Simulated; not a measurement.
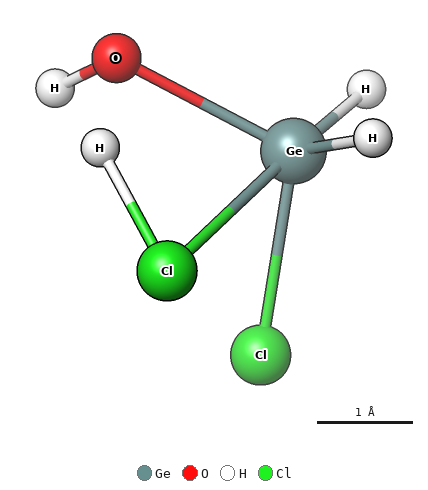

**Figure 1.** The starting structure (ball-and-stick view, seen at a tilt). Sticks mark near contacts. Bond lengths as drawn: Cl–Ge 2.22 to 2.52 Å, Cl–H 1.61 Å, Ge–H 1.55 Å, Ge–O 2.12 Å and H–O 1.01 Å.

# Geometry relaxation of GeH₄Cl₂O (part 1 of 2)

GeH₄Cl₂O, computed with RKS BHLYP/def2-SVP.

The input holds or restrains some coordinates. It belongs to a series of runs on one base structure; here: pulled along the bonds that form and break, towards end B.

### The program's output
```
The last accepted step is kept in [file] (removed where the run ends without a failure and the disk answers)
Engine: dft, aarch64-unknown-linux-gnu
Functional definition: BHLYP
  parameter a = 0.5
  exchange = (1 - a)*b88_x + a*exact_x
  correlation = lyp_c
1040 factors; integrals over basis functions are off by at most 3.9e-4 eV
mean field evaluation 1: about -83653.1845 eV, gradient 4.0e1 eV
mean field evaluation 2: about -83651.5146 eV, gradient 5.1e1 eV
mean field evaluation 4: about -83656.2554 eV, gradient 1.6e0 eV
mean field evaluation 8: about -83656.3092 eV, gradient 1.0e-1 eV
mean field evaluation 16: about -83656.3093 eV, gradient 2.8e-5 eV
mean field -83656.30925432 eV, -3074.3126608132 hartree, gradient 2.7e-5 eV, S^2 0.000000; 0 other end points of the search recorded, 0 dependent functions left out
the calculation of the forces begins
reference -83656.30941054 eV, -3074.3126665543 hartree; 39, 39 occupied and 63, 63 virtual orbitals, 1040 factors
relax step   1: F+E_penalty+E_count = -83656.30925432 eV  Δ(F+E_penalty+E_count) = +0.000e0 eV  max|allowed force component| = 3.744e0 eV/Å  E_restraint = 27.18029524 eV  max|allowed force component, restraints' pulls added| = 2.678e1 eV/Å  Δτ_max = 0.0000 Å  (28 SCF iters, accepted)
  distance Ge 0 - Cl 6 = 2.5200 Å
  distance H 7 - O 1 = 1.2741 Å
  distance Ge 0 - O 1 = 2.1200 Å
  distance H 7 - Cl 6 = 1.6057 Å
these checks for a lower state are left out or cut short: starts, cluster_reference, orbital_swaps, neighbouring_geometries, increment
1040 factors; integrals over basis functions are off by at most 6.1e-4 eV
mean field -83656.43627807 eV, -3074.3173288501 hartree, gradient 1.8e-5 eV, S^2 0.000000; 0 other end points of the search recorded, 0 dependent functions left out
[... from here on the field's lines of each further geometry are left out, up to the last ...]
relax step   2: F+E_penalty+E_count = -83656.43627807 eV  Δ(F+E_penalty+E_count) = -1.270e-1 eV  max|allowed force component| = 3.358e0 eV/Å  E_restraint = 12.35620079 eV  max|allowed force component, restraints' pulls added| = 1.788e1 eV/Å  Δτ_max = 0.1932 Å  (38 SCF iters, accepted)
relax step   3: F+E_penalty+E_count = -83656.65642520 eV  Δ(F+E_penalty+E_count) = -2.201e-1 eV  max|allowed force component| = 3.464e0 eV/Å  E_restraint = 3.98281903 eV  max|allowed force component, restraints' pulls added| = 8.848e0 eV/Å  Δτ_max = 0.1948 Å  (33 SCF iters, accepted)
relax step   4: F+E_penalty+E_count = -83657.34801323 eV  Δ(F+E_penalty+E_count) = -6.916e-1 eV  max|allowed force component| = 1.663e0 eV/Å  E_restraint = 0.41458635 eV  max|allowed force component, restraints' pulls added| = 2.132e0 eV/Å  Δτ_max = 0.1950 Å  (31 SCF iters, accepted)
relax step   5: F+E_penalty+E_count = -83658.15041775 eV  Δ(F+E_penalty+E_count) = -8.024e-1 eV  max|allowed force component| = 1.464e0 eV/Å  E_restraint = 0.02882410 eV  max|allowed force component, restraints' pulls added| = 9.505e-1 eV/Å  Δτ_max = 0.1939 Å  (31 SCF iters, accepted)
relax step   6: F+E_penalty+E_count = -83658.68566336 eV  Δ(F+E_penalty+E_count) = -5.352e-1 eV  max|allowed force component| = 1.750e0 eV/Å  E_restraint = 0.00574193 eV  max|allowed force component, restraints' pulls added| = 1.289e0 eV/Å  Δτ_max = 0.1950 Å  (29 SCF iters, accepted)
relax step   7: F+E_penalty+E_count = -83659.09534276 eV  Δ(F+E_penalty+E_count) = -4.097e-1 eV  max|allowed force component| = 1.373e0 eV/Å  E_restraint = 0.01201511 eV  max|allowed force component, restraints' pulls added| = 7.395e-1 eV/Å  Δτ_max = 0.1963 Å  (29 SCF iters, accepted)
relax step   8: F+E_penalty+E_count = -83659.37422262 eV  Δ(F+E_penalty+E_count) = -2.789e-1 eV  max|allowed force component| = 1.133e0 eV/Å  E_restraint = 0.01671704 eV  max|allowed force component, restraints' pulls added| = 4.735e-1 eV/Å  Δτ_max = 0.1998 Å  (29 SCF iters, accepted)
relax step   9: F+E_penalty+E_count = -83659.43591310 eV  Δ(F+E_penalty+E_count) = -6.169e-2 eV  max|allowed force component| = 1.734e0 eV/Å  E_restraint = 0.02173263 eV  max|allowed force component, restraints' pulls added| = 1.291e0 eV/Å  Δτ_max = 0.1949 Å  (30 SCF iters, accepted)
relax step  10: F+E_penalty+E_count = -83659.44390371 eV  Δ(F+E_penalty+E_count) = -7.991e-3 eV  max|allowed force component| = 2.084e0 eV/Å  E_restraint = 0.02238838 eV  max|allowed force component, restraints' pulls added| = 1.333e0 eV/Å  Δτ_max = 0.1857 Å  (30 SCF iters, accepted)
relax step  11: F+E_penalty+E_count = -83659.52389941 eV  Δ(F+E_penalty+E_count) = -8.000e-2 eV  max|allowed force component| = 9.191e-1 eV/Å  E_restraint = 0.02728747 eV  max|allowed force component, restraints' pulls added| = 2.910e-1 eV/Å  Δτ_max = 0.1999 Å  (29 SCF iters, accepted)
relax step  12: F+E_penalty+E_count = -83659.56929780 eV  Δ(F+E_penalty+E_count) = -4.540e-2 eV  max|allowed force component| = 8.153e-1 eV/Å  E_restraint = 0.02394052 eV  max|allowed force component, restraints' pulls added| = 1.525e-1 eV/Å  Δτ_max = 0.1996 Å  (29 SCF iters, accepted)
relax step  13: F+E_penalty+E_count = -83659.60348441 eV  Δ(F+E_penalty+E_count) = -3.419e-2 eV  max|allowed force component| = 9.083e-1 eV/Å  E_restraint = 0.01989762 eV  max|allowed force component, restraints' pulls added| = 3.243e-1 eV/Å  Δτ_max = 0.1950 Å  (28 SCF iters, accepted)
relax step  14: F+E_penalty+E_count = -83659.62266208 eV  Δ(F+E_penalty+E_count) = -1.918e-2 eV  max|allowed force component| = 9.567e-1 eV/Å  E_restraint = 0.01773369 eV  max|allowed force component, restraints' pulls added| = 4.878e-1 eV/Å  Δτ_max = 0.1939 Å  (28 SCF iters, accepted)
relax step  15: F+E_penalty+E_count = -83659.66893117 eV  Δ(F+E_penalty+E_count) = -4.627e-2 eV  max|allowed force component| = 7.032e-1 eV/Å  E_restraint = 0.02284979 eV  max|allowed force component, restraints' pulls added| = 2.000e-1 eV/Å  Δτ_max = 0.2000 Å  (30 SCF iters, accepted)
relax step  16: F+E_penalty+E_count = -83659.68781299 eV  Δ(F+E_penalty+E_count) = -1.888e-2 eV  max|allowed force component| = 7.246e-1 eV/Å  E_restraint = 0.02116936 eV  max|allowed force component, restraints' pulls added| = 8.585e-2 eV/Å  Δτ_max = 0.2000 Å  (29 SCF iters, accepted)
relax step  17: F+E_penalty+E_count = -83659.67182255 eV  Δ(F+E_penalty+E_count) = +1.599e-2 eV  max|allowed force component| = 1.543e0 eV/Å  E_restraint = 0.02055727 eV  max|allowed force component, restraints' pulls added| = 1.472e0 eV/Å  Δτ_max = 0.1950 Å  (30 SCF iters, rejected (line search))
relax step  18: F+E_penalty+E_count = -83659.69671433 eV  Δ(F+E_penalty+E_count) = -8.901e-3 eV  max|allowed force component| = 7.241e-1 eV/Å  E_restraint = 0.02188607 eV  max|allowed force component, restraints' pulls added| = 9.579e-2 eV/Å  Δτ_max = 0.0927 Å  (29 SCF iters, accepted)
relax step  19: F+E_penalty+E_count = -83659.70122327 eV  Δ(F+E_penalty+E_count) = -4.509e-3 eV  max|allowed force component| = 9.854e-1 eV/Å  E_restraint = 0.02106968 eV  max|allowed force component, restraints' pulls added| = 4.170e-1 eV/Å  Δτ_max = 0.0976 Å  (29 SCF iters, accepted)
relax step  20: F+E_penalty+E_count = -83659.71327740 eV  Δ(F+E_penalty+E_count) = -1.205e-2 eV  max|allowed force component| = 7.825e-1 eV/Å  E_restraint = 0.02154580 eV  max|allowed force component, restraints' pulls added| = 1.539e-1 eV/Å  Δτ_max = 0.1500 Å  (29 SCF iters, accepted)
the calculation of the forces begins
reference -83659.71668364 eV, -3074.4378815310 hartree; 39, 39 occupied and 63, 63 virtual orbitals, 1044 factors
relax step  21: F+E_penalty+E_count = -83659.71652342 eV  Δ(F+E_penalty+E_count) = -3.246e-3 eV  max|allowed force component| = 7.090e-1 eV/Å  E_restraint = 0.02177822 eV  max|allowed force component, restraints' pulls added| = 1.340e-2 eV/Å  Δτ_max = 0.0970 Å  (29 SCF iters, accepted)
  distance Ge 0 - Cl 6 = 2.2023 Å
  distance H 7 - O 1 = 0.9764 Å
  distance Ge 0 - O 1 = 2.9737 Å
  distance H 7 - Cl 6 = 2.5708 Å
1044 factors; integrals over basis functions are off by at most 5.8e-4 eV
mean field evaluation 160: about -83659.7165 eV, gradient 1.4e-5 eV
```

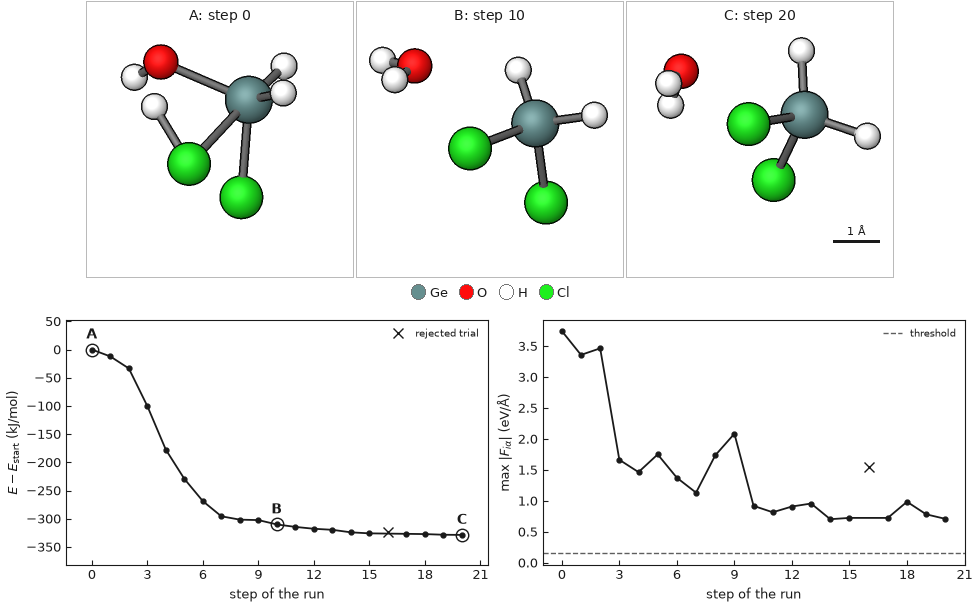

**Figure 2.** Frames of the restrained relaxation (ball-and-stick view, seen at a tilt) above the curves, on which the letters mark them (the first geometry is step 0 here and step 1 in the log).

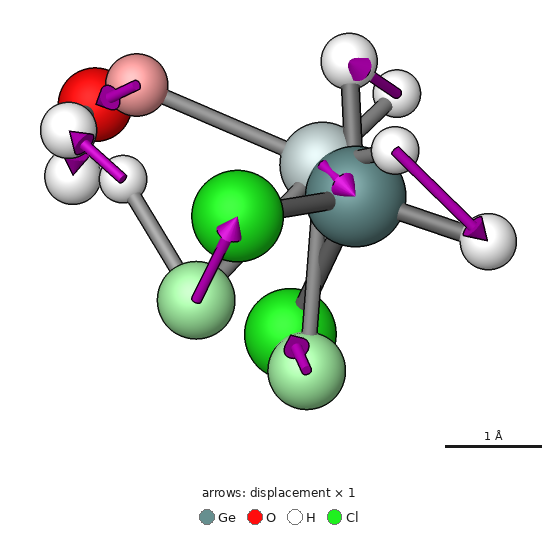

**Figure 3.** Start (faint) and end (solid) with the displacements as pink arrows, at true length (ball-and-stick view, seen at a tilt). The two geometries are laid on each other by the best rigid fit. The atom that moves furthest after the best rigid fit is H4 (1.44 Å). Largest moves by element: H 1.44 Å, Cl 1.17 Å, O 0.67 Å, Ge 0.65 Å. Distances before and after: Cl7–H8 1.606 → 2.571 Å, Ge1–O2 2.120 → 2.974 Å, Ge1–Cl7 2.520 → 2.202 Å, O2–H8 1.274 → 0.976 Å. New bonds form: O2–H8 (1.27 → 0.98 Å). Bonds break: Ge1–O2 (2.12 → 2.97 Å). Among the angles that change: H5–Ge1–Cl7 173.4° → 110.7°, Cl6–Ge1–Cl7 64.4° → 108.5°, H4–Ge1–Cl7 75.8° → 104.5°. The energy falls by 328.8 kJ/mol in 20 geometry steps. The largest force component goes from 3.7 to 0.71 eV/Å. The line search rejected the trial step at point 16 (counted from 0) and went back. (Atoms are counted from 1 in the order of the input.)

```
mean field -83659.71652342 eV, -3074.4378756431 hartree, gradient 1.4e-5 eV, S^2 0.000000; 1 other end points of the search recorded, 0 dependent functions left out
the calculation of the forces begins
reference -83659.71668364 eV, -3074.4378815310 hartree; 39, 39 occupied and 63, 63 virtual orbitals, 1044 factors
Total energy: -83659.71668364 eV, -3074.4378815310 hartree
Atom 0 at     0.436447    -0.335160    -0.402030 Å, force     0.357427    -0.318785     0.192547 eV/Å
Atom 1 at    -0.564421    -0.144978     2.391686 Å, force     0.649993    -0.695468     0.326495 eV/Å
Atom 2 at    -1.366682    -0.646163     2.250380 Å, force     0.005122     0.001309    -0.007316 eV/Å
Atom 3 at     1.003121    -0.439728    -1.813148 Å, force    -0.005033    -0.000145     0.007953 eV/Å
Atom 4 at     0.392819     1.060108     0.176136 Å, force    -0.000734     0.003268     0.004283 eV/Å
Atom 5 at    -1.527446    -1.220517    -0.497973 Å, force    -0.013403    -0.002869     0.001697 eV/Å
Atom 6 at     1.732485    -1.640288     0.809268 Å, force    -0.292729     0.303713    -0.305347 eV/Å
Atom 7 at     0.102178    -0.820874     2.620280 Å, force    -0.700643     0.708977    -0.220310 eV/Å
Dipole moment:     0.008763     0.062458    -0.109794 e Å
```

### Trajectory as extended XYZ (Å, eV, eV/Å), 21 frames, from step=1 to step=21
```
8
Properties=species:S:1:pos:R:3:forces:R:3 step=1 energy=-83656.30925
Ge    0.0000    0.0000    0.0000    0.4809  -1.0388  -0.0564
O     0.0000    0.0000    2.1200   -1.7668  -2.0347  -1.5343
H    -0.9095   -0.2814    2.4571    1.8354   0.9418  -0.7250
H     1.4616    0.0000   -0.5162   -0.5760   0.5752   0.2919
H    -0.7300    1.2648   -0.5162   -0.2773  -0.2426   0.7185
Cl   -1.0456   -1.8115   -0.7393   -2.9338   2.0649  -2.0428
Cl    0.9377   -2.1999    0.7946    3.1795  -1.0946   3.7441
H     0.4943   -1.1596    1.9346    0.0582   0.8288  -0.3960
8
Properties=species:S:1:pos:R:3:forces:R:3 step=2 energy=-83656.43628
Ge    0.0343   -0.0840   -0.1327    0.0403  -0.7544   0.3258
O     0.0044   -0.0140    2.2665    0.1543  -3.3577  -2.1628
H    -0.9146   -0.2789    2.4615    0.6190   0.4514   0.0898
H     1.4690    0.0061   -0.5201    0.4472   0.6012  -0.3665
H    -0.7298    1.2549   -0.5070    0.0107  -0.7887   0.8549
Cl   -1.0886   -1.7989   -0.7731   -3.1160   1.4362  -2.1668
Cl    0.9904   -2.2445    0.6726    2.6275  -0.2925   2.8391
H     0.4434   -1.0283    2.0669   -0.7830   2.7044   0.5865
8
Properties=species:S:1:pos:R:3:forces:R:3 step=3 energy=-83656.65642
Ge    0.0715   -0.1768   -0.2503   -0.2441   0.2130   0.6760
O     0.0091   -0.0339    2.3889   -0.6832  -0.2104  -1.1785
H    -0.9181   -0.2777    2.4702   -0.0212   0.3588   0.3158
H     1.4862    0.0147   -0.5323    1.1872   0.7084  -0.8467
H    -0.7250    1.2351   -0.4923    0.3459  -1.3980   0.8440
Cl   -1.1362   -1.7871   -0.8059   -3.4639   0.5465  -2.3479
Cl    1.0345   -2.2593    0.5518    2.2257   0.0674   2.3290
H     0.3865   -0.9027    2.2045    0.6535  -0.2856   0.2084
8
Properties=species:S:1:pos:R:3:forces:R:3 step=4 energy=-83657.34801
Ge    0.1310   -0.2951   -0.3479   -0.4589   0.4466   0.6136
O    -0.0287    0.0025    2.5140   -0.5567   0.1857  -0.7625
H    -0.9496   -0.2577    2.4971   -0.2402   0.3108   0.2589
H     1.5424    0.0472   -0.5948    0.8569   0.6787  -1.0838
H    -0.6970    1.1396   -0.4460    0.5041  -1.5649   0.7338
Cl   -1.2923   -1.7618   -0.9200   -1.6634   0.3940  -1.3811
Cl    1.1215   -2.2206    0.4542    0.7577   0.2304   1.5232
H     0.3812   -0.8416    2.3779    0.8004  -0.6813   0.0981
```

Time and hardware: a run of the BHLYP/def2-SVP relaxation behind this (8 atoms in its input) took 68 s of wall time on 2 threads of Arm Neoverse V1, with a peak memory of 0.24 GiB. The command was `dft run input.yaml --threads 2 --pin off --max-ram 3072MiB --backend cpu --events-out ev --progress --plain --runs-dir out`. The host was shared, and the program was a development build.
